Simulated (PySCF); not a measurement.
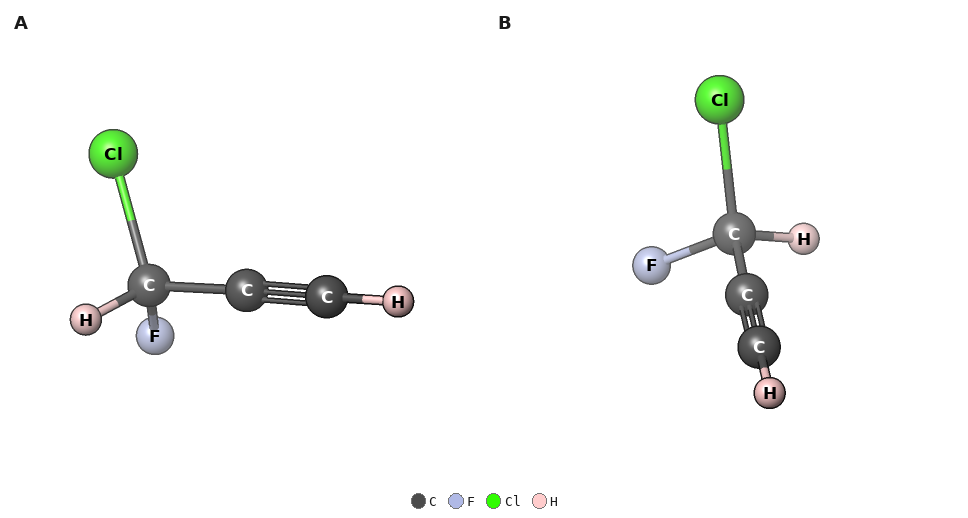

Depth is shown by fading: the farther an atom, the more it takes the colour of the background. Computed geometry: PBE0-D3(BJ)/def2-SVP optimisation. No frequency run is at hand to confirm it as a minimum.

**How are A and B related: the same structure turned, mirror images, conformers, diastereomers or constitutional isomers?**

They are enantiomers, mirror images that no rotation superimposes: A is C#C[C@H](F)Cl (R), B is C#C[C@@H](F)Cl (S). Their energies are equal.

Time and hardware: the PBE0-D3(BJ)/def2-SVP geometry optimisation behind this (7 atoms in its input) took 17 s of wall time on one thread (processor not recorded).
